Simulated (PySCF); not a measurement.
# C5H4O2S: NMR shifts, electronic excitations and K edges in gas and solvents, part 2 of 2

PySCF 2.14.0. Atoms count from 0. Earlier steps stand in the parts before.

## 8. Excited states and response: CAM-B3LYP/def2-SVPD

Job settings and geometry (Å):

```
{"job": {"kind": "uv", "xc": "CAM-B3LYP", "basis": "def2-SVPD", "dynamic": true, "nstates": 6, "ntriplets": 0}, "charge": 0, "multiplicity": 1}
O      2.403249     0.984480    -0.646738
C      1.840436     0.049316    -0.136312
O      2.489732    -1.009721     0.369572
C      0.384250    -0.063352     0.004486
C     -0.529159     0.884114    -0.401658
C     -1.864047     0.497574    -0.135061
C     -1.936234    -0.736883     0.467008
S     -0.393348    -1.431089     0.713936
H      3.434366    -0.847691     0.227332
H     -0.217282     1.817277    -0.871752
H     -2.740095     1.100827    -0.375228
H     -2.831296    -1.274846     0.778613
```

Method: TDDFT CAM-B3LYP/def2-SVPD, vertical, gas phase, core orbitals frozen in the response.

The program printed:

```text
coarse grid: 11712 points
cycle   1  E = -740.8021970241  dE =  1.799e+00  |g| = 9.310e-01  |ddm| = 6.475e+00
cycle   2  E = -740.6062589579  dE =  1.959e-01  |g| = 1.429e+00  |ddm| = 3.204e+00
cycle   3  E = -740.9723015134  dE = -3.660e-01  |g| = 1.865e-01  |ddm| = 2.144e+00
cycle   4  E = -740.9779700909  dE = -5.669e-03  |g| = 7.699e-02  |ddm| = 3.154e-01
cycle   5  E = -740.9790701662  dE = -1.100e-03  |g| = 1.069e-02  |ddm| = 1.127e-01
cycle   6  E = -740.9790978829  dE = -2.772e-05  |g| = 4.281e-03  |ddm| = 3.822e-02
cycle   7  E = -740.9791032234  dE = -5.340e-06  |g| = 1.423e-03  |ddm| = 1.393e-02
final grid: 111696 points
cycle   8  E = -741.0904437277  dE = -2.608e-05  |g| = 3.958e-03  |ddm| = 9.606e-02
cycle   9  E = -741.0904415213  dE =  2.206e-06  |g| = 5.200e-03  |ddm| = 1.880e-02
cycle  10  E = -741.0904478012  dE = -6.280e-06  |g| = 5.690e-04  |ddm| = 1.130e-02
cycle  11  E = -741.0904478572  dE = -5.598e-08  |g| = 2.830e-04  |ddm| = 1.268e-03
cycle  12  E = -741.0904478756  dE = -1.843e-08  |g| = 8.647e-05  |ddm| = 6.085e-04
cycle  13  E = -741.0904478778  dE = -2.233e-09  |g| = 2.531e-05  |ddm| = 2.476e-04
cycle  14  E = -741.0904478782  dE = -3.299e-10  |g| = 1.017e-05  |ddm| = 9.717e-05
converged SCF energy = -741.0904478782

Static polarisability (au): isotropic 82.814, principal 50.245 90.094 108.103

Singlet excitations
state   eV       nm        f      main configurations
  1   5.0844    243.9   0.21605   H->L 0.83, H-1->L 0.12
  2   5.2729    235.1   0.00053   H-2->L 0.86
  3   5.3392    232.2   0.10800   H-1->L 0.81, H->L 0.12
  4   6.6268    187.1   0.00140   H-1->L+2 0.62, H-1->L+6 0.08
  5   6.6520    186.4   0.00182   H->L+2 0.71
  6   6.9617    178.1   0.00203   H->L+1 0.69, H->L+4 0.20
```

Run time: 34 s. Hardware: 1 thread of Intel Xeon 6975P-C, shared host; peak memory 0.96 GiB.

Frontier orbitals and where they lie:

| orbital | eV | atoms |
| --- | --- | --- |
| HOMO−3 | -11.09 | O2 43 %, O0 39 %, C1 12 % |
| HOMO−2 | -9.93 | O0 69 %, O2 11 %, C1 9 % |
| HOMO−1 | -8.94 | S7 43 %, C4 19 %, C5 18 % |
| HOMO | -8.62 | C3 27 %, C6 26 %, C5 15 % |
| LUMO | -0.70 | C6 16 %, S7 16 %, C4 14 % |
| LUMO+1 | 0.93 | S7 26 %, O2 26 %, C1 15 % |
| LUMO+2 | 1.11 | S7 65 %, H11 9 %, C6 7 % |

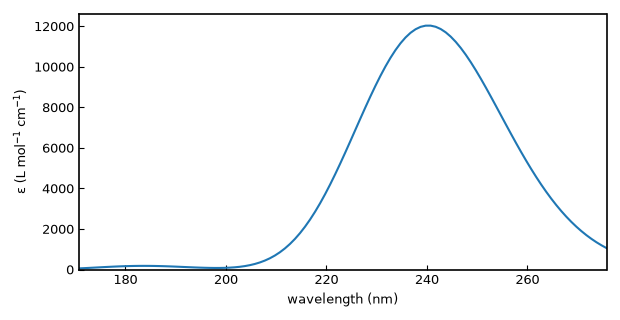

Absorption spectrum: each of the 6 states is a Gaussian band of 0.4 eV half-width at 1/e. Beyond the last state computed it falls off for lack of states.

Ground-state properties from the same run:

| property | computed |
| --- | --- |
| dipole moment (D) | 2.07 |
| polarisability (Å³) | 12.27 |
| HOMO–LUMO gap (eV) | 7.92 |
| −ε(HOMO) (eV) | 8.62 |
| C6 with itself (au) | 2604 |

## 9. Excited states and response: CAM-B3LYP/def2-SVPD in acetone

The job, as its differences from that of step 8:

```diff
@@ -1,2 +1,2 @@
-{"job": {"kind": "uv", "xc": "CAM-B3LYP", "basis": "def2-SVPD", "dynamic": true, "nstates": 6, "ntriplets": 0}, "charge": 0, "multiplicity": 1}
+{"job": {"kind": "uv", "xc": "CAM-B3LYP", "basis": "def2-SVPD", "solvent": "acetone", "nstates": 6, "ntriplets": 0}, "charge": 0, "multiplicity": 1}
 O      2.403249     0.984480    -0.646738
```

Method: TDDFT CAM-B3LYP/def2-SVPD, vertical, IEF-PCM acetone (non-equilibrium linear response), core orbitals frozen in the response.

The program printed:

```text
coarse grid: 11712 points
cycle   1  E = -740.8236855864  dE =  1.778e+00  |g| = 9.128e-01  |ddm| = 6.487e+00
cycle   2  E = -740.6783498364  dE =  1.453e-01  |g| = 1.317e+00  |ddm| = 2.866e+00
cycle   3  E = -740.9868498227  dE = -3.085e-01  |g| = 1.371e-01  |ddm| = 1.848e+00
cycle   4  E = -740.9896461272  dE = -2.796e-03  |g| = 7.010e-02  |ddm| = 2.430e-01
cycle   5  E = -740.9905563239  dE = -9.102e-04  |g| = 8.641e-03  |ddm| = 9.807e-02
cycle   6  E = -740.9905744454  dE = -1.812e-05  |g| = 4.117e-03  |ddm| = 2.963e-02
cycle   7  E = -740.9905791138  dE = -4.668e-06  |g| = 1.075e-03  |ddm| = 1.063e-02
final grid: 111696 points
cycle   8  E = -741.1018638783  dE = -2.696e-05  |g| = 3.178e-03  |ddm| = 9.511e-02
cycle   9  E = -741.1018630823  dE =  7.959e-07  |g| = 3.959e-03  |ddm| = 1.470e-02
cycle  10  E = -741.1018665586  dE = -3.476e-06  |g| = 4.878e-04  |ddm| = 7.563e-03
cycle  11  E = -741.1018666035  dE = -4.492e-08  |g| = 2.574e-04  |ddm| = 1.193e-03
cycle  12  E = -741.1018666210  dE = -1.744e-08  |g| = 6.034e-05  |ddm| = 5.416e-04
cycle  13  E = -741.1018666224  dE = -1.403e-09  |g| = 2.534e-05  |ddm| = 1.660e-04
cycle  14  E = -741.1018666227  dE = -3.583e-10  |g| = 1.024e-05  |ddm| = 1.012e-04
converged SCF energy = -741.1018666227

Static polarisability (au): isotropic 114.488, principal 68.777 129.061 145.626

Singlet excitations
state   eV       nm        f      main configurations
  1   4.9480    250.6   0.27575   H->L 0.88
  2   5.2476    236.3   0.14175   H-1->L 0.87, H->L 0.08
  3   5.4369    228.0   0.00024   H-2->L 0.88
  4   6.6920    185.3   0.00061   H-1->L+2 0.67, H-1->L+5 0.13, H-1->L+9 0.09
  5   6.7317    184.2   0.00233   H->L+2 0.72, H->L+5 0.12, H->L+9 0.09
  6   6.9043    179.6   0.00154   H->L+1 0.76, H->L+4 0.13
```

Run time: 30 s. Hardware: 1 thread of Intel Xeon 6975P-C, shared host; peak memory 1 GiB.

Key values: HOMO -8.56 eV, LUMO -0.69 eV; lowest singlet 4.95 eV.

## 10. Ultraviolet spectrum: CAM-B3LYP/def2-SVPD in chloroform

The job, as its differences from that of step 9:

```diff
@@ -1,2 +1,2 @@
-{"job": {"kind": "uv", "xc": "CAM-B3LYP", "basis": "def2-SVPD", "solvent": "acetone", "nstates": 6, "ntriplets": 0}, "charge": 0, "multiplicity": 1}
+{"job": {"kind": "uv", "xc": "CAM-B3LYP", "basis": "def2-SVPD", "solvent": "chloroform", "nstates": 6, "ntriplets": 0}, "charge": 0, "multiplicity": 1}
 O      2.403249     0.984480    -0.646738
```

Method: TDDFT CAM-B3LYP/def2-SVPD, vertical, IEF-PCM chloroform (non-equilibrium linear response), core orbitals frozen in the response.

The program printed:

```text
coarse grid: 11712 points
cycle   1  E = -740.8189018906  dE =  1.782e+00  |g| = 9.166e-01  |ddm| = 6.484e+00
cycle   2  E = -740.6642308632  dE =  1.547e-01  |g| = 1.339e+00  |ddm| = 2.920e+00
cycle   3  E = -740.9834954038  dE = -3.193e-01  |g| = 1.468e-01  |ddm| = 1.894e+00
cycle   4  E = -740.9867798171  dE = -3.284e-03  |g| = 7.143e-02  |ddm| = 2.571e-01
cycle   5  E = -740.9877259661  dE = -9.461e-04  |g| = 8.927e-03  |ddm| = 1.008e-01
cycle   6  E = -740.9877454049  dE = -1.944e-05  |g| = 4.135e-03  |ddm| = 3.091e-02
cycle   7  E = -740.9877501271  dE = -4.722e-06  |g| = 1.158e-03  |ddm| = 1.114e-02
final grid: 111696 points
cycle   8  E = -741.0990489603  dE = -2.681e-05  |g| = 3.319e-03  |ddm| = 9.515e-02
cycle   9  E = -741.0990479057  dE =  1.055e-06  |g| = 4.201e-03  |ddm| = 1.534e-02
cycle  10  E = -741.0990518562  dE = -3.950e-06  |g| = 5.074e-04  |ddm| = 8.177e-03
cycle  11  E = -741.0990519036  dE = -4.748e-08  |g| = 2.616e-04  |ddm| = 1.237e-03
cycle  12  E = -741.0990519212  dE = -1.761e-08  |g| = 6.371e-05  |ddm| = 5.508e-04
cycle  13  E = -741.0990519227  dE = -1.439e-09  |g| = 2.529e-05  |ddm| = 1.727e-04
cycle  14  E = -741.0990519230  dE = -3.351e-10  |g| = 9.964e-06  |ddm| = 1.013e-04
converged SCF energy = -741.0990519230

Static polarisability (au): isotropic 105.235, principal 62.343 117.607 135.755

Singlet excitations
state   eV       nm        f      main configurations
  1   4.9493    250.5   0.28764   H->L 0.89
  2   5.2418    236.5   0.14708   H-1->L 0.87
  3   5.3991    229.6   0.00031   H-2->L 0.87
  4   6.6676    186.0   0.00094   H-1->L+2 0.67, H-1->L+5 0.14, H-1->L+9 0.09
  5   6.7098    184.8   0.00248   H->L+2 0.74, H->L+5 0.12
  6   6.9167    179.3   0.00163   H->L+1 0.75, H->L+4 0.15
```

It took 31 s on 1 thread of Intel Xeon 6975P-C, shared host; peak memory 1 GiB.

Key values: HOMO -8.56 eV, LUMO -0.68 eV; lowest singlet 4.95 eV.

## 11. K-edge absorption: BHandHLYP/def2-SVPD+aug-pcX-1+pcseg-1

The job, as its differences from that of step 10:

```diff
@@ -1,2 +1,2 @@
-{"job": {"kind": "uv", "xc": "CAM-B3LYP", "basis": "def2-SVPD", "solvent": "chloroform", "nstates": 6, "ntriplets": 0}, "charge": 0, "multiplicity": 1}
+{"job": {"kind": "xas", "xc": "BHandHLYP", "basis": {"default": "aug-pcX-1", "H": "pcseg-1", "S": "def2-SVPD"}}, "charge": 0, "multiplicity": 1}
 O      2.403249     0.984480    -0.646738
```

Method: core-valence-separated TDA BHandHLYP/aug-pcX-1 H:pcseg-1 S:def2-SVPD, K edges, non-relativistic, gas phase.

The program printed:

```text
coarse grid: 11712 points
cycle   1  E = -740.9996574805  dE =  1.866e+00  |g| = 8.932e-01  |ddm| = 6.849e+00
cycle   2  E = -740.8883783332  dE =  1.113e-01  |g| = 1.240e+00  |ddm| = 2.359e+00
cycle   3  E = -741.1511089406  dE = -2.627e-01  |g| = 1.618e-01  |ddm| = 1.472e+00
cycle   4  E = -741.1550837358  dE = -3.975e-03  |g| = 7.794e-02  |ddm| = 2.490e-01
cycle   5  E = -741.1561605198  dE = -1.077e-03  |g| = 9.504e-03  |ddm| = 1.111e-01
cycle   6  E = -741.1561815808  dE = -2.106e-05  |g| = 4.146e-03  |ddm| = 3.111e-02
cycle   7  E = -741.1561865368  dE = -4.956e-06  |g| = 1.634e-03  |ddm| = 1.015e-02
final grid: 111696 points
cycle   8  E = -741.2311551205  dE = -8.987e-05  |g| = 4.088e-03  |ddm| = 9.224e-02
cycle   9  E = -741.2311533968  dE =  1.724e-06  |g| = 4.639e-03  |ddm| = 1.688e-02
cycle  10  E = -741.2311585480  dE = -5.151e-06  |g| = 5.349e-04  |ddm| = 9.072e-03
cycle  11  E = -741.2311586034  dE = -5.535e-08  |g| = 3.040e-04  |ddm| = 1.222e-03
cycle  12  E = -741.2311586239  dE = -2.048e-08  |g| = 4.779e-05  |ddm| = 5.604e-04
cycle  13  E = -741.2311586248  dE = -9.877e-10  |g| = 3.378e-05  |ddm| = 1.522e-04
cycle  14  E = -741.2311586252  dE = -3.611e-10  |g| = 1.077e-05  |ddm| = 8.962e-05
converged SCF energy = -741.2311586252

C K edge
   eV          f      from atoms
  282.704   0.05388   C4
  283.154   0.05889   C6
  283.435   0.03895   C5
  283.452   0.05443   C3
  285.007   0.01457   C5
  285.218   0.08032   C1
  286.014   0.04403   C3
  286.176   0.00893   C4
  286.177   0.01620   C5
  286.403   0.03269   C6
  286.657   0.01480   C4
  286.877   0.02720   C6
  287.108   0.00586   C5
  287.140   0.01632   C3
  287.330   0.00277   C6
  287.416   0.00473   C4
  287.631   0.00367   C5
  287.674   0.00156   C5
  287.677   0.00212   C3
  287.714   0.00506   C4
  287.834   0.00273   C5
  287.892   0.00006   C4
  287.978   0.00024   C5
  288.000   0.00739   C3

O K edge
   eV          f      from atoms
  529.235   0.03890   O0
  532.703   0.01409   O2
  533.178   0.00335   O0
  533.378   0.02422   O2
  534.075   0.00506   O0
  534.203   0.00354   O0
  534.677   0.00103   O0
  534.779   0.00091   O0
  534.894   0.00340   O0
  535.065   0.00000   O0
  535.217   0.00007   O0
  535.509   0.00106   O0
```

Run time: 30 s. Hardware: 1 thread of Intel Xeon 6975P-C, shared host; peak memory 1.1 GiB.

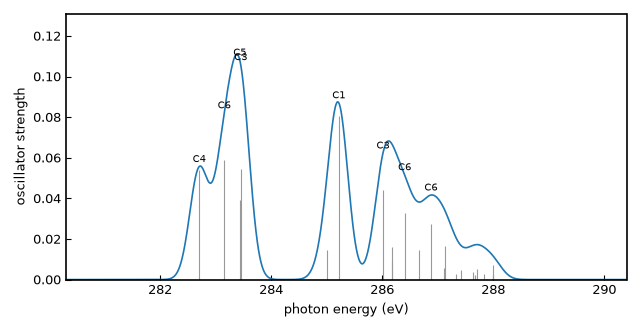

The C K edge. Lines are broadened to a width of 0.40 eV (Gaussian).

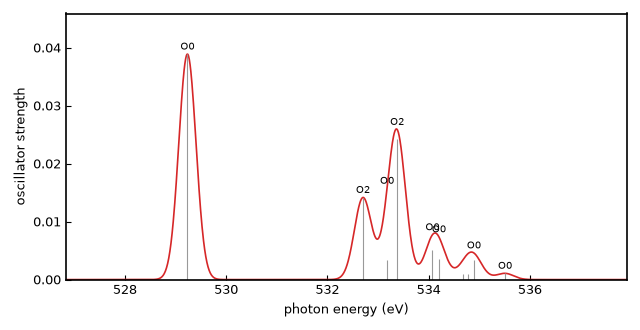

The O K edge. Lines are broadened to a width of 0.40 eV (Gaussian).

## 12. Side by side: NMR shifts

Shifts (ppm) of some atoms, chosen among heavy atoms and hydrogens apart, with basis size and wall time:

| run | C6 | C3 | H11 | H10 | O0 | O2 | S7 | functions | time |
| --- | --- | --- | --- | --- | --- | --- | --- | --- | --- |
| PBE0/pcSseg-1 in acetone | 145.7 | 137.7 | 7.82 | 7.51 | 382.2 | 211.7 | 229 | 163 | 17 s |
| PBE0/pcSseg-1 in chloroform | 144.5 | 137.6 | 7.70 | 7.43 | 386.2 | 209.6 | 230 | 163 | 18 s |
| PBE0/pcSseg-1 in dimethylsulfoxide | 145.9 | 137.7 | 7.84 | 7.52 | 381.5 | 212.1 | 229 | 163 | 17 s |
| WP04/pcSseg-1 in chloroform | 147.7 | 140.4 | 7.52 | 7.13 | 373.5 | 201.0 | 245 | 163 | 17 s |
| wB97X-D/pcSseg-1 in chloroform | 147.0 | 139.5 | 7.75 | 7.40 | 383.0 | 205.5 | 232 | 163 | 21 s |

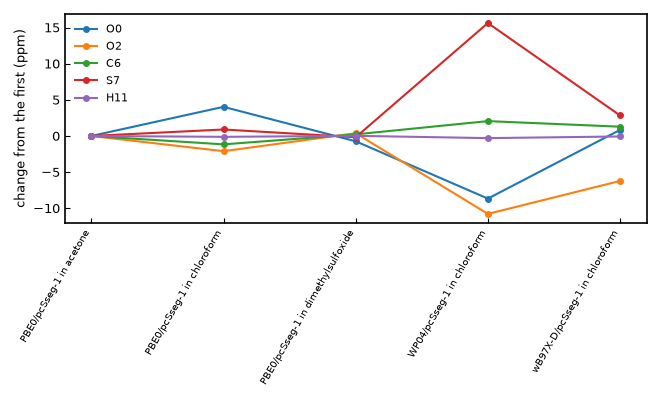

How five of the tabulated atoms move from run to run.

## 13. Side by side: electronic excitations

Excitations and ground-state properties, with basis size and wall time:

| run | lowest singlet (eV) | brightest (eV) | f | gap (eV) | α (Å³) | μ (D) | functions | time |
| --- | --- | --- | --- | --- | --- | --- | --- | --- |
| CAM-B3LYP/def2-SVPD | 5.08 | 5.08 | 0.216 | 7.92 | 12.27 | 2.07 | 205 | 34 s |
| CAM-B3LYP/def2-SVPD in acetone | 4.95 | 4.95 | 0.276 | 7.87 | 16.97 | 2.79 | 205 | 30 s |
| CAM-B3LYP/def2-SVPD in chloroform | 4.95 | 4.95 | 0.288 | 7.88 | 15.59 | 2.60 | 205 | 31 s |

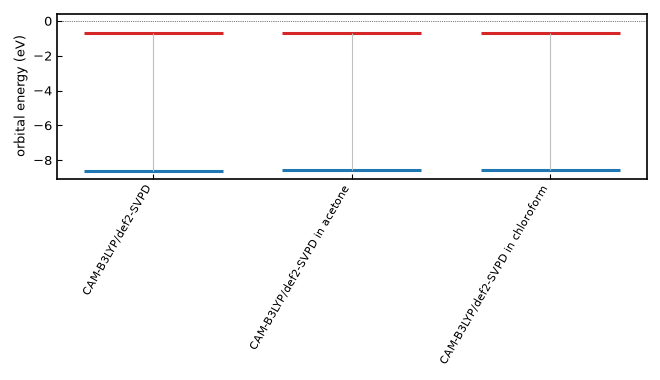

HOMO (blue) and LUMO (red) run by run.

The continuum's effect on the ground state:

| solvent | ε | polarisation energy (Eh) | μ (D) |
| --- | --- | --- | --- |
| chloroform | 4.71 | -0.0095 | 2.60 |
| acetone | 20.49 | -0.0130 | 2.79 |

## 14. Outcome

This closing draws on all 2 parts.

| quantity | value |
| --- | --- |
| point group | Cs |
| rotational constants (main isotopes) | 3.76, 1.43, 1.04 GHz |
| ¹³C shifts against TMS (PBE0/pcSseg-1, acetone) | 166.5, 145.7, 144.1, 137.7, 134.8 ppm |
| ¹H shifts against TMS (PBE0/pcSseg-1, acetone) | 8.23, 7.82, 7.51, 6.52 ppm |
| ¹⁷O shifts against H2O (PBE0/pcSseg-1, acetone) | 382.2, 211.7 ppm |
| ³³S shifts against CS2 (PBE0/pcSseg-1, acetone) | 229 ppm |
| lowest singlet (CAM-B3LYP/def2-SVPD) | 5.08 eV (244 nm), f = 0.216 |
| C K edge | first line 282.70 eV, strongest 285.22 eV (f = 0.080) |
| O K edge | first line 529.24 eV, strongest 529.24 eV (f = 0.039) |
| range of the shift of O0 (PBE0/pcSseg-1 runs) | 381.5 to 386.2 ppm |
| range of the lowest singlet | 4.95 to 5.08 eV |

What this shows: NICS(1)zz of -26 ppm above the planar ring from C3 marks a diatropic (aromatic) ring current. The lowest singlet, at 5.08 eV, is HOMO→LUMO 0.83, HOMO−1→LUMO 0.12 and is bright. At the C edge the strongest single line lifts a 1s electron of C1 into several orbitals, led by LUMO (weight 0.55), 2.5 eV above the first line. At the O edge the strongest single line lifts a 1s electron of O0 into several orbitals, led by LUMO (weight 0.64), and it is the first line. Absolute edge energies from this method are off by several eV; spacings are better. The lowest singlet runs from 4.95 eV (CAM-B3LYP/def2-SVPD in acetone) to 5.08 eV (CAM-B3LYP/def2-SVPD), while the orbital gap spans 7.87 to 7.92 eV. The lowest state need not be the same one in every run. The continuum holds electrostatics alone: no hydrogen bonds to the solvent, and the gas-phase geometry is kept.
